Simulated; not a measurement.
Molecular dynamics, with input and output: GaNH$_{6}$ (part 1 of 3)

The run: molecular dynamics of GaNH$_{6}$. Method and program: RKS BHLYP-D4/def2-SVP.

It belongs to a series of runs on one base structure; here: dynamics from the highest image of the converged band.

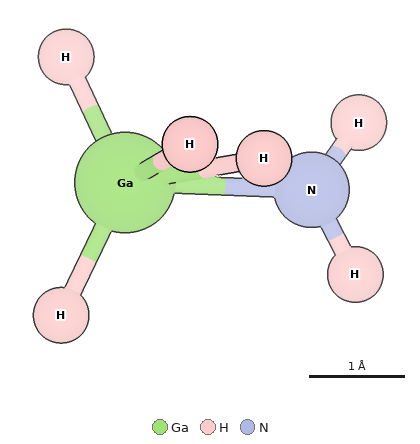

*The structure as given in the input (ball-and-stick view, seen at a tilt). Sticks mark near contacts.*

Input file:
```yaml
crystal:
  periodic: [false, false, false]
  atoms:
    - { symbol: Ga, position_ang: [0.022746, -0.336479, -0.090203] }
    - { symbol: H, position_ang: [-0.22234, 0.046462, 1.738355] }
    - { symbol: H, position_ang: [1.402717, 0.270289, -0.474185] }
    - { symbol: H, position_ang: [-1.359507, -0.093543, -0.761853] }
    - { symbol: "N", position_ang: [0.152958, -2.060791, 0.855934] }
    - { symbol: H, position_ang: [-0.589636, -2.740501, 0.768222] }
    - { symbol: H, position_ang: [1.040214, -2.538779, 0.927345] }
    - { symbol: H, position_ang: [-0.077753, -0.92476, 1.676085] }
basis:
  gaussian: { orbitals: def2-SVP }
hamiltonian:
  xc: { name: BHLYP }
  dispersion: d4
md:
  timestep: 0.5
  n_steps: 200
  ensemble: nve
  temperature: 300.0
  initial_velocities: maxwell_boltzmann
  seed: 4000
```

Machine: 1 thread of Arm Neoverse V1, 24 GiB of memory available, shared host.

Launch command:
```bash
dft run input.yaml --threads 1 --pin off --max-ram 2048MiB --backend cpu --events-out ev --progress --plain --runs-dir out
```

Output:
```
Engine: dft, aarch64-unknown-linux-gnu
Functional definition: BHLYP
  parameter a = 0.5
  exchange = (1 - a)*b88_x + a*exact_x
  correlation = lyp_c
830 factors; integrals over basis functions are off by at most 4.1e-4 eV
mean field evaluation 1: about -53950.5806 eV, gradient 4.5e1 eV
mean field evaluation 2: about -53948.5220 eV, gradient 5.3e1 eV
mean field evaluation 4: about -53954.3993 eV, gradient 7.7e-1 eV
mean field evaluation 8: about -53954.4145 eV, gradient 4.1e-2 eV
mean field -53954.41453323 eV, -1982.7881624806 hartree, gradient 4.2e-5 eV, S^2 0.000000; 0 other end points of the search recorded, 0 dependent functions left out
the calculation of the forces begins
reference -53954.41469320 eV, -1982.7881683594 hartree; 22, 22 occupied and 54, 54 virtual orbitals, 830 factors
md step     0: t =     0.00 fs  T =   300.0 K  F+E_penalty+E_count = -53954.55292600 eV  E_kin = 0.232668 eV  conserved = -53954.32025801 eV  (24 SCF iters)
these checks for a lower state are left out or cut short: starts, cluster_reference, orbital_swaps, neighbouring_geometries, increment
830 factors; integrals over basis functions are off by at most 4.6e-4 eV
mean field evaluation 16: about -53954.3909 eV, gradient 9.4e-1 eV
mean field -53954.40854182 eV, -1982.7879423003 hartree, gradient 8.0e-6 eV, S^2 0.000000; 0 other end points of the search recorded, 0 dependent functions left out
the calculation of the forces begins
reference -53954.40870136 eV, -1982.7879481633 hartree; 22, 22 occupied and 54, 54 virtual orbitals, 830 factors
md step     1: t =     0.50 fs  T =   292.9 K  F+E_penalty+E_count = -53954.54729078 eV  E_kin = 0.227152 eV  conserved = -53954.32013895 eV  (30 SCF iters, 3 dispersion substeps)
[... from here on the SCF iterations and repeated set-up lines of each step are left out, up to the last step ...]
md step     2: t =     1.00 fs  T =   274.2 K  F+E_penalty+E_count = -53954.53253117 eV  E_kin = 0.212622 eV  conserved = -53954.31990919 eV  (30 SCF iters, 3 dispersion substeps)
md step     3: t =     1.50 fs  T =   248.2 K  F+E_penalty+E_count = -53954.51215833 eV  E_kin = 0.192515 eV  conserved = -53954.31964369 eV  (24 SCF iters, 3 dispersion substeps)
md step     4: t =     2.00 fs  T =   220.3 K  F+E_penalty+E_count = -53954.49027042 eV  E_kin = 0.170840 eV  conserved = -53954.31943040 eV  (24 SCF iters, 3 dispersion substeps)
md step     5: t =     2.50 fs  T =   194.5 K  F+E_penalty+E_count = -53954.47018365 eV  E_kin = 0.150858 eV  conserved = -53954.31932553 eV  (24 SCF iters, 3 dispersion substeps)
md step     6: t =     3.00 fs  T =   173.1 K  F+E_penalty+E_count = -53954.45356122 eV  E_kin = 0.134235 eV  conserved = -53954.31932588 eV  (24 SCF iters, 3 dispersion substeps)
md step     7: t =     3.50 fs  T =   156.1 K  F+E_penalty+E_count = -53954.44045672 eV  E_kin = 0.121081 eV  conserved = -53954.31937531 eV  (25 SCF iters, 3 dispersion substeps)
md step     8: t =     4.00 fs  T =   142.8 K  F+E_penalty+E_count = -53954.43015744 eV  E_kin = 0.110754 eV  conserved = -53954.31940330 eV  (23 SCF iters, 3 dispersion substeps)
md step     9: t =     4.50 fs  T =   132.7 K  F+E_penalty+E_count = -53954.42225624 eV  E_kin = 0.102890 eV  conserved = -53954.31936598 eV  (25 SCF iters, 3 dispersion substeps)
md step    10: t =     5.00 fs  T =   126.5 K  F+E_penalty+E_count = -53954.41734643 eV  E_kin = 0.098086 eV  conserved = -53954.31926073 eV  (25 SCF iters, 3 dispersion substeps)
md step    11: t =     5.50 fs  T =   126.3 K  F+E_penalty+E_count = -53954.41708048 eV  E_kin = 0.097962 eV  conserved = -53954.31911813 eV  (24 SCF iters, 3 dispersion substeps)
md step    12: t =     6.00 fs  T =   135.0 K  F+E_penalty+E_count = -53954.42371231 eV  E_kin = 0.104733 eV  conserved = -53954.31897978 eV  (24 SCF iters, 3 dispersion substeps)
md step    13: t =     6.50 fs  T =   155.5 K  F+E_penalty+E_count = -53954.43945390 eV  E_kin = 0.120576 eV  conserved = -53954.31887790 eV  (24 SCF iters, 3 dispersion substeps)
md step    14: t =     7.00 fs  T =   189.7 K  F+E_penalty+E_count = -53954.46597021 eV  E_kin = 0.147147 eV  conserved = -53954.31882319 eV  (30 SCF iters, 3 dispersion substeps)
md step    15: t =     7.50 fs  T =   239.1 K  F+E_penalty+E_count = -53954.50421713 eV  E_kin = 0.185415 eV  conserved = -53954.31880185 eV  (30 SCF iters, 3 dispersion substeps)
md step    16: t =     8.00 fs  T =   304.2 K  F+E_penalty+E_count = -53954.55467777 eV  E_kin = 0.235894 eV  conserved = -53954.31878372 eV  (30 SCF iters, 3 dispersion substeps)
md step    17: t =     8.50 fs  T =   385.7 K  F+E_penalty+E_count = -53954.61787998 eV  E_kin = 0.299135 eV  conserved = -53954.31874482 eV  (29 SCF iters, 3 dispersion substeps)
md step    18: t =     9.00 fs  T =   485.0 K  F+E_penalty+E_count = -53954.69484759 eV  E_kin = 0.376137 eV  conserved = -53954.31871064 eV  (25 SCF iters, 3 dispersion substeps)
md step    19: t =     9.50 fs  T =   603.4 K  F+E_penalty+E_count = -53954.78682427 eV  E_kin = 0.467997 eV  conserved = -53954.31882678 eV  (29 SCF iters, 3 dispersion substeps)
md step    20: t =    10.00 fs  T =   739.9 K  F+E_penalty+E_count = -53954.89328155 eV  E_kin = 0.573856 eV  conserved = -53954.31942517 eV  (29 SCF iters, 3 dispersion substeps)
md step    21: t =    10.50 fs  T =   885.0 K  F+E_penalty+E_count = -53955.00735433 eV  E_kin = 0.686359 eV  conserved = -53954.32099511 eV  (29 SCF iters, 3 dispersion substeps)
md step    22: t =    11.00 fs  T =  1013.1 K  F+E_penalty+E_count = -53955.10950156 eV  E_kin = 0.785686 eV  conserved = -53954.32381555 eV  (29 SCF iters, 3 dispersion substeps)
md step    23: t =    11.50 fs  T =  1080.9 K  F+E_penalty+E_count = -53955.16525580 eV  E_kin = 0.838276 eV  conserved = -53954.32697982 eV  (28 SCF iters, 3 dispersion substeps)
md step    24: t =    12.00 fs  T =  1048.9 K  F+E_penalty+E_count = -53955.14085568 eV  E_kin = 0.813485 eV  conserved = -53954.32737067 eV  (28 SCF iters, 3 dispersion substeps)
md step    25: t =    12.50 fs  T =   935.9 K  F+E_penalty+E_count = -53955.04751621 eV  E_kin = 0.725865 eV  conserved = -53954.32165101 eV  (27 SCF iters, 3 dispersion substeps)
md step    26: t =    13.00 fs  T =   858.7 K  F+E_penalty+E_count = -53954.97946062 eV  E_kin = 0.666006 eV  conserved = -53954.31345474 eV  (28 SCF iters, 3 dispersion substeps)
md step    27: t =    13.50 fs  T =   954.0 K  F+E_penalty+E_count = -53955.05335058 eV  E_kin = 0.739898 eV  conserved = -53954.31345249 eV  (27 SCF iters, 3 dispersion substeps)
md step    28: t =    14.00 fs  T =  1218.7 K  F+E_penalty+E_count = -53955.26771274 eV  E_kin = 0.945178 eV  conserved = -53954.32253427 eV  (27 SCF iters, 3 dispersion substeps)
md step    29: t =    14.50 fs  T =  1499.8 K  F+E_penalty+E_count = -53955.49308568 eV  E_kin = 1.163156 eV  conserved = -53954.32993018 eV  (28 SCF iters, 3 dispersion substeps)
md step    30: t =    15.00 fs  T =  1655.0 K  F+E_penalty+E_count = -53955.61403983 eV  E_kin = 1.283540 eV  conserved = -53954.33050010 eV  (28 SCF iters, 3 dispersion substeps)
md step    31: t =    15.50 fs  T =  1653.0 K  F+E_penalty+E_count = -53955.60905413 eV  E_kin = 1.281980 eV  conserved = -53954.32707381 eV  (27 SCF iters, 3 dispersion substeps)
md step    32: t =    16.00 fs  T =  1543.0 K  F+E_penalty+E_count = -53955.51984957 eV  E_kin = 1.196679 eV  conserved = -53954.32317093 eV  (28 SCF iters, 3 dispersion substeps)
md step    33: t =    16.50 fs  T =  1393.7 K  F+E_penalty+E_count = -53955.40119082 eV  E_kin = 1.080916 eV  conserved = -53954.32027478 eV  (28 SCF iters, 3 dispersion substeps)
md step    34: t =    17.00 fs  T =  1260.6 K  F+E_penalty+E_count = -53955.29622839 eV  E_kin = 0.977699 eV  conserved = -53954.31852914 eV  (29 SCF iters, 3 dispersion substeps)
md step    35: t =    17.50 fs  T =  1179.0 K  F+E_penalty+E_count = -53955.23205115 eV  E_kin = 0.914402 eV  conserved = -53954.31764877 eV  (28 SCF iters, 3 dispersion substeps)
md step    36: t =    18.00 fs  T =  1167.5 K  F+E_penalty+E_count = -53955.22277755 eV  E_kin = 0.905437 eV  conserved = -53954.31734049 eV  (25 SCF iters, 3 dispersion substeps)
md step    37: t =    18.50 fs  T =  1232.8 K  F+E_penalty+E_count = -53955.27351150 eV  E_kin = 0.956084 eV  conserved = -53954.31742771 eV  (28 SCF iters, 3 dispersion substeps)
md step    38: t =    19.00 fs  T =  1373.1 K  F+E_penalty+E_count = -53955.38282778 eV  E_kin = 1.064930 eV  conserved = -53954.31789823 eV  (28 SCF iters, 3 dispersion substeps)
md step    39: t =    19.50 fs  T =  1578.3 K  F+E_penalty+E_count = -53955.54295301 eV  E_kin = 1.224031 eV  conserved = -53954.31892160 eV  (28 SCF iters, 3 dispersion substeps)
md step    40: t =    20.00 fs  T =  1826.5 K  F+E_penalty+E_count = -53955.73736998 eV  E_kin = 1.416526 eV  conserved = -53954.32084424 eV  (27 SCF iters, 3 dispersion substeps)
md step    41: t =    20.50 fs  T =  2078.7 K  F+E_penalty+E_count = -53955.93620501 eV  E_kin = 1.612139 eV  conserved = -53954.32406627 eV  (27 SCF iters, 3 dispersion substeps)
md step    42: t =    21.00 fs  T =  2273.6 K  F+E_penalty+E_count = -53956.09184615 eV  E_kin = 1.763317 eV  conserved = -53954.32852906 eV  (27 SCF iters, 3 dispersion substeps)
md step    43: t =    21.50 fs  T =  2334.6 K  F+E_penalty+E_count = -53956.14313266 eV  E_kin = 1.810633 eV  conserved = -53954.33249966 eV  (27 SCF iters, 3 dispersion substeps)
md step    44: t =    22.00 fs  T =  2210.1 K  F+E_penalty+E_count = -53956.04547218 eV  E_kin = 1.714028 eV  conserved = -53954.33144377 eV  (27 SCF iters, 3 dispersion substeps)
md step    45: t =    22.50 fs  T =  1953.1 K  F+E_penalty+E_count = -53955.83635391 eV  E_kin = 1.514744 eV  conserved = -53954.32160971 eV  (26 SCF iters, 3 dispersion substeps)
md step    46: t =    23.00 fs  T =  1758.5 K  F+E_penalty+E_count = -53955.67427723 eV  E_kin = 1.363786 eV  conserved = -53954.31049136 eV  (27 SCF iters, 3 dispersion substeps)
md step    47: t =    23.50 fs  T =  1814.4 K  F+E_penalty+E_count = -53955.71992154 eV  E_kin = 1.407155 eV  conserved = -53954.31276702 eV  (27 SCF iters, 3 dispersion substeps)
md step    48: t =    24.00 fs  T =  2084.4 K  F+E_penalty+E_count = -53955.94172687 eV  E_kin = 1.616569 eV  conserved = -53954.32515813 eV  (27 SCF iters, 3 dispersion substeps)
md step    49: t =    24.50 fs  T =  2352.9 K  F+E_penalty+E_count = -53956.15753415 eV  E_kin = 1.824844 eV  conserved = -53954.33268991 eV  (27 SCF iters, 3 dispersion substeps)
md step    50: t =    25.00 fs  T =  2458.5 K  F+E_penalty+E_count = -53956.23853722 eV  E_kin = 1.906679 eV  conserved = -53954.33185857 eV  (27 SCF iters, 3 dispersion substeps)
md step    51: t =    25.50 fs  T =  2384.3 K  F+E_penalty+E_count = -53956.17660410 eV  E_kin = 1.849152 eV  conserved = -53954.32745170 eV  (27 SCF iters, 3 dispersion substeps)
md step    52: t =    26.00 fs  T =  2195.6 K  F+E_penalty+E_count = -53956.02602258 eV  E_kin = 1.702802 eV  conserved = -53954.32322048 eV  (28 SCF iters, 3 dispersion substeps)
md step    53: t =    26.50 fs  T =  1968.0 K  F+E_penalty+E_count = -53955.84659888 eV  E_kin = 1.526317 eV  conserved = -53954.32028156 eV  (23 SCF iters, 3 dispersion substeps)
md step    54: t =    27.00 fs  T =  1758.8 K  F+E_penalty+E_count = -53955.68258060 eV  E_kin = 1.364070 eV  conserved = -53954.31851077 eV  (23 SCF iters, 3 dispersion substeps)
md step    55: t =    27.50 fs  T =  1604.2 K  F+E_penalty+E_count = -53955.56167419 eV  E_kin = 1.244128 eV  conserved = -53954.31754617 eV  (23 SCF iters, 3 dispersion substeps)
md step    56: t =    28.00 fs  T =  1524.2 K  F+E_penalty+E_count = -53955.49924483 eV  E_kin = 1.182100 eV  conserved = -53954.31714471 eV  (24 SCF iters, 3 dispersion substeps)
md step    57: t =    28.50 fs  T =  1526.9 K  F+E_penalty+E_count = -53955.50151316 eV  E_kin = 1.184239 eV  conserved = -53954.31727442 eV  (23 SCF iters, 3 dispersion substeps)
md step    58: t =    29.00 fs  T =  1609.0 K  F+E_penalty+E_count = -53955.56597043 eV  E_kin = 1.247854 eV  conserved = -53954.31811603 eV  (23 SCF iters, 3 dispersion substeps)
md step    59: t =    29.50 fs  T =  1752.0 K  F+E_penalty+E_count = -53955.67878906 eV  E_kin = 1.358744 eV  conserved = -53954.32004519 eV  (22 SCF iters, 3 dispersion substeps)
md step    60: t =    30.00 fs  T =  1916.5 K  F+E_penalty+E_count = -53955.80981045 eV  E_kin = 1.486328 eV  conserved = -53954.32348210 eV  (22 SCF iters, 3 dispersion substeps)
md step    61: t =    30.50 fs  T =  2036.8 K  F+E_penalty+E_count = -53955.90799372 eV  E_kin = 1.579674 eV  conserved = -53954.32831991 eV  (23 SCF iters, 3 dispersion substeps)
md step    62: t =    31.00 fs  T =  2029.8 K  F+E_penalty+E_count = -53955.90673891 eV  E_kin = 1.574200 eV  conserved = -53954.33253849 eV  (23 SCF iters, 3 dispersion substeps)
md step    63: t =    31.50 fs  T =  1840.8 K  F+E_penalty+E_count = -53955.75867865 eV  E_kin = 1.427665 eV  conserved = -53954.33101376 eV  (23 SCF iters, 3 dispersion substeps)
md step    64: t =    32.00 fs  T =  1533.0 K  F+E_penalty+E_count = -53955.50892745 eV  E_kin = 1.188916 eV  conserved = -53954.32001132 eV  (24 SCF iters, 3 dispersion substeps)
md step    65: t =    32.50 fs  T =  1317.7 K  F+E_penalty+E_count = -53955.33090800 eV  E_kin = 1.021941 eV  conserved = -53954.30896708 eV  (24 SCF iters, 3 dispersion substeps)
md step    66: t =    33.00 fs  T =  1377.1 K  F+E_penalty+E_count = -53955.38135380 eV  E_kin = 1.068052 eV  conserved = -53954.31330197 eV  (22 SCF iters, 3 dispersion substeps)
md step    67: t =    33.50 fs  T =  1640.8 K  F+E_penalty+E_count = -53955.59931470 eV  E_kin = 1.272551 eV  conserved = -53954.32676350 eV  (24 SCF iters, 3 dispersion substeps)
md step    68: t =    34.00 fs  T =  1872.8 K  F+E_penalty+E_count = -53955.78594003 eV  E_kin = 1.452504 eV  conserved = -53954.33343580 eV  (24 SCF iters, 3 dispersion substeps)
md step    69: t =    34.50 fs  T =  1923.1 K  F+E_penalty+E_count = -53955.82296968 eV  E_kin = 1.491504 eV  conserved = -53954.33146598 eV  (24 SCF iters, 3 dispersion substeps)
md step    70: t =    35.00 fs  T =  1795.7 K  F+E_penalty+E_count = -53955.71915338 eV  E_kin = 1.392657 eV  conserved = -53954.32649660 eV  (23 SCF iters, 3 dispersion substeps)
md step    71: t =    35.50 fs  T =  1568.0 K  F+E_penalty+E_count = -53955.53826067 eV  E_kin = 1.216084 eV  conserved = -53954.32217640 eV  (24 SCF iters, 3 dispersion substeps)
md step    72: t =    36.00 fs  T =  1319.0 K  F+E_penalty+E_count = -53955.34231927 eV  E_kin = 1.022947 eV  conserved = -53954.31937266 eV  (24 SCF iters, 3 dispersion substeps)
md step    73: t =    36.50 fs  T =  1104.0 K  F+E_penalty+E_count = -53955.17402056 eV  E_kin = 0.856206 eV  conserved = -53954.31781413 eV  (24 SCF iters, 3 dispersion substeps)
md step    74: t =    37.00 fs  T =   955.5 K  F+E_penalty+E_count = -53955.05809370 eV  E_kin = 0.741023 eV  conserved = -53954.31707089 eV  (24 SCF iters, 3 dispersion substeps)
md step    75: t =    37.50 fs  T =   889.4 K  F+E_penalty+E_count = -53955.00666928 eV  E_kin = 0.689800 eV  conserved = -53954.31686906 eV  (23 SCF iters, 3 dispersion substeps)
md step    76: t =    38.00 fs  T =   910.2 K  F+E_penalty+E_count = -53955.02304912 eV  E_kin = 0.705898 eV  conserved = -53954.31715158 eV  (24 SCF iters, 3 dispersion substeps)
md step    77: t =    38.50 fs  T =  1011.4 K  F+E_penalty+E_count = -53955.10251673 eV  E_kin = 0.784439 eV  conserved = -53954.31807727 eV  (23 SCF iters, 3 dispersion substeps)
md step    78: t =    39.00 fs  T =  1173.5 K  F+E_penalty+E_count = -53955.23012430 eV  E_kin = 0.910134 eV  conserved = -53954.31999003 eV  (23 SCF iters, 3 dispersion substeps)
md step    79: t =    39.50 fs  T =  1357.5 K  F+E_penalty+E_count = -53955.37612285 eV  E_kin = 1.052841 eV  conserved = -53954.32328208 eV  (24 SCF iters, 3 dispersion substeps)
md step    80: t =    40.00 fs  T =  1500.6 K  F+E_penalty+E_count = -53955.49170476 eV  E_kin = 1.163833 eV  conserved = -53954.32787170 eV  (24 SCF iters, 3 dispersion substeps)
md step    81: t =    40.50 fs  T =  1523.6 K  F+E_penalty+E_count = -53955.51360676 eV  E_kin = 1.181641 eV  conserved = -53954.33196576 eV  (24 SCF iters, 3 dispersion substeps)
md step    82: t =    41.00 fs  T =  1372.3 K  F+E_penalty+E_count = -53955.39524871 eV  E_kin = 1.064320 eV  conserved = -53954.33092838 eV  (24 SCF iters, 3 dispersion substeps)
md step    83: t =    41.50 fs  T =  1099.5 K  F+E_penalty+E_count = -53955.17373973 eV  E_kin = 0.852741 eV  conserved = -53954.32099871 eV  (24 SCF iters, 3 dispersion substeps)
md step    84: t =    42.00 fs  T =   900.9 K  F+E_penalty+E_count = -53955.00864239 eV  E_kin = 0.698721 eV  conserved = -53954.30992097 eV  (24 SCF iters, 3 dispersion substeps)
md step    85: t =    42.50 fs  T =   963.4 K  F+E_penalty+E_count = -53955.05962231 eV  E_kin = 0.747186 eV  conserved = -53954.31243665 eV  (24 SCF iters, 3 dispersion substeps)
md step    86: t =    43.00 fs  T =  1246.1 K  F+E_penalty+E_count = -53955.29127442 eV  E_kin = 0.966401 eV  conserved = -53954.32487375 eV  (24 SCF iters, 3 dispersion substeps)
md step    87: t =    43.50 fs  T =  1531.1 K  F+E_penalty+E_count = -53955.51971477 eV  E_kin = 1.187468 eV  conserved = -53954.33224655 eV  (24 SCF iters, 3 dispersion substeps)
md step    88: t =    44.00 fs  T =  1658.0 K  F+E_penalty+E_count = -53955.61722308 eV  E_kin = 1.285856 eV  conserved = -53954.33136704 eV  (23 SCF iters, 3 dispersion substeps)
md step    89: t =    44.50 fs  T =  1609.8 K  F+E_penalty+E_count = -53955.57564721 eV  E_kin = 1.248529 eV  conserved = -53954.32711779 eV  (24 SCF iters, 3 dispersion substeps)
md step    90: t =    45.00 fs  T =  1448.5 K  F+E_penalty+E_count = -53955.44658112 eV  E_kin = 1.123429 eV  conserved = -53954.32315178 eV  (24 SCF iters, 3 dispersion substeps)
md step    91: t =    45.50 fs  T =  1244.5 K  F+E_penalty+E_count = -53955.28563496 eV  E_kin = 0.965163 eV  conserved = -53954.32047181 eV  (24 SCF iters, 3 dispersion substeps)
md step    92: t =    46.00 fs  T =  1049.8 K  F+E_penalty+E_count = -53955.13303062 eV  E_kin = 0.814154 eV  conserved = -53954.31887637 eV  (23 SCF iters, 3 dispersion substeps)
md step    93: t =    46.50 fs  T =   897.2 K  F+E_penalty+E_count = -53955.01383310 eV  E_kin = 0.695868 eV  conserved = -53954.31796552 eV  (24 SCF iters, 3 dispersion substeps)
md step    94: t =    47.00 fs  T =   806.2 K  F+E_penalty+E_count = -53954.94273415 eV  E_kin = 0.625240 eV  conserved = -53954.31749414 eV  (24 SCF iters, 3 dispersion substeps)
md step    95: t =    47.50 fs  T =   786.4 K  F+E_penalty+E_count = -53954.92730889 eV  E_kin = 0.609876 eV  conserved = -53954.31743271 eV  (23 SCF iters, 3 dispersion substeps)
md step    96: t =    48.00 fs  T =   838.6 K  F+E_penalty+E_count = -53954.96834651 eV  E_kin = 0.650394 eV  conserved = -53954.31795219 eV  (24 SCF iters, 3 dispersion substeps)
md step    97: t =    48.50 fs  T =   951.5 K  F+E_penalty+E_count = -53955.05736454 eV  E_kin = 0.737975 eV  conserved = -53954.31938962 eV  (24 SCF iters, 3 dispersion substeps)
md step    98: t =    49.00 fs  T =  1095.8 K  F+E_penalty+E_count = -53955.17198219 eV  E_kin = 0.849836 eV  conserved = -53954.32214640 eV  (23 SCF iters, 3 dispersion substeps)
md step    99: t =    49.50 fs  T =  1218.3 K  F+E_penalty+E_count = -53955.27120315 eV  E_kin = 0.944901 eV  conserved = -53954.32630215 eV  (24 SCF iters, 3 dispersion substeps)
md step   100: t =    50.00 fs  T =  1246.2 K  F+E_penalty+E_count = -53955.29713745 eV  E_kin = 0.966530 eV  conserved = -53954.33060790 eV  (24 SCF iters, 3 dispersion substeps)
md step   101: t =    50.50 fs  T =  1117.6 K  F+E_penalty+E_count = -53955.19796929 eV  E_kin = 0.866739 eV  conserved = -53954.33122997 eV  (24 SCF iters, 3 dispersion substeps)
md step   102: t =    51.00 fs  T =   853.3 K  F+E_penalty+E_count = -53954.98552578 eV  E_kin = 0.661787 eV  conserved = -53954.32373880 eV  (24 SCF iters, 3 dispersion substeps)
```

Timing: the BHLYP-D4/def2-SVP dynamics run behind this (8 atoms in its input) needed 8 min of wall time on one thread of Arm Neoverse V1. The machine was shared, and the program was a development build.
